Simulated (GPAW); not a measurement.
rock-salt (TiC)1-x(ZrC)x, x = 0.875, C K edge of atom 2, with 1 Ti at 2.28 Å, 4 Zr at 2.33 Å and 1 Zr at 2.37 Å (distorted octahedral). Method: GPAW, LDA, excited-electron core hole (neutral cell), 16-atom cell with 6.6 Å between holes, 6×6×6 k points, dipole transitions, Gaussian full width 0.9 eV up to 4 eV, rising linearly to 3.5 eV at 25 eV.

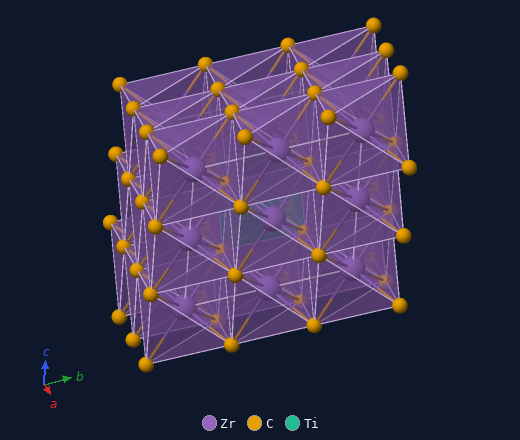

The structure (zirconium purple, carbon orange, titanium teal). Some periodic images of atoms are drawn too.

```xyz
16
Lattice="0.0000 4.6535 4.6535 4.6535 0.0000 4.6535 4.6535 4.6535 0.0000" Properties=species:S:1:pos:R:3 pbc="T T T"
Zr    4.6533    0.0026    4.6546
C     2.3689    4.6552    4.6537
Zr    6.9813    6.9821    9.3061
C     4.6552    6.9420    4.6532
Zr    2.3274    0.0010    2.3276
C     4.6527    4.6550    6.9432
Zr    4.6536    2.3281    2.3270
C     6.9782    6.9808    6.9786
Zr    4.6534    2.3301    6.9805
C     2.3259    2.3296    2.3259
Zr    6.9791    4.6562    6.9798
C     4.6516    4.6538    2.3721
Zr    6.9793    6.9816    4.6544
C     4.6547    2.3732    4.6526
Ti    4.6521    4.6518    4.6491
C     6.9427    4.6559    4.6541
```

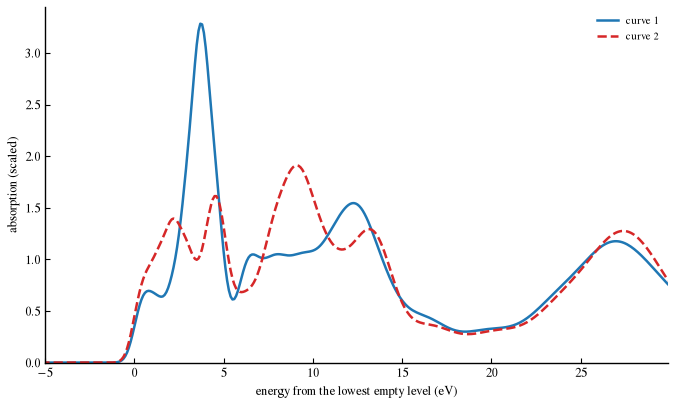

Energy from the lowest empty level; a common scale on which the isotropic spectrum has a mean of 1 over the first 20 eV.

**Question.** The curves are for the electric vector along different Cartesian axes of the cell as given, for this one atom. Which is which?

Curve 1: along x, main maxima 3.7 eV (3.28) and 12.3 eV (1.54). Curve 2: along y, main maxima 2.2 eV (1.40), 4.5 eV (1.61) and 9.1 eV (1.91). A K edge sees empty p states; the first features are C p mixed into the empty d states of the Ti and Zr neighbours, and the broad ones above probably into the cations' higher empty bands. Each direction probes the empty orbitals that point along it. 

Measured cost of the runs behind these results (GPAW, LDA, Zr7TiC8, 16 atoms, k-mesh 4×4×4, cutoff 500 eV), all on 4 MPI ranks of Arm Neoverse V2, shared host:

| run | spectrum's k-mesh | empty bands | core hole | wall time |
| --- | --- | --- | --- | --- |
| SCF | – | – | – | 2.1 min |
| core-level spectrum | 6×6×6 | 145 | XCH | 14 min |

[Banner, clock and machine lines of the logs are left out without a mark of their own.]

[Logs are printed without paths, hosts, clocks, repeated set-up lines and the standing remarks that a program may print on its own settings, such as how far it seeks lower states.]

[Hosts, paths, dates, database ids (printed as entryN), source tags and the programs' standing remarks are cut or masked in the printed files.]

[Lists of maxima count a maximum above −3 eV only where it reaches 4 % of the highest in the window and stands out from its surroundings by 2 % of it (1.5 % where it reaches 55 %); shoulders and weaker maxima are passed over, and of the rest the first, up to two pre-edge ones and the few strongest are named.]
